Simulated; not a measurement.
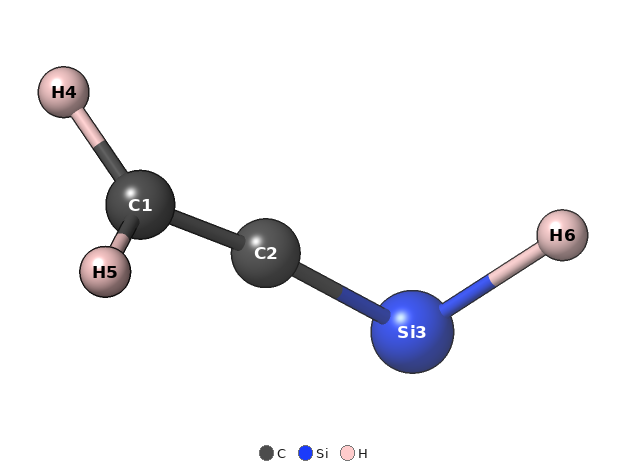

Charge −1, singlet. Computed geometry: PBE-D4/def2-SVPD optimisation. No frequency run is at hand to confirm it as a minimum.

What are the angles C2–C1–H4, H4–C1–H5, C1–C2–Si3, C2–Si3–H6?

```csv
angle,degrees
C2–C1–H4,123.1
H4–C1–H5,113.9
C1–C2–Si3,173.0
C2–Si3–H6,94.4
```

The calculation behind this (6 atoms in its input) needed 9.5 s of wall time on 2 threads of Intel Xeon Platinum 8259CL. The host was shared, and the program was a development build.
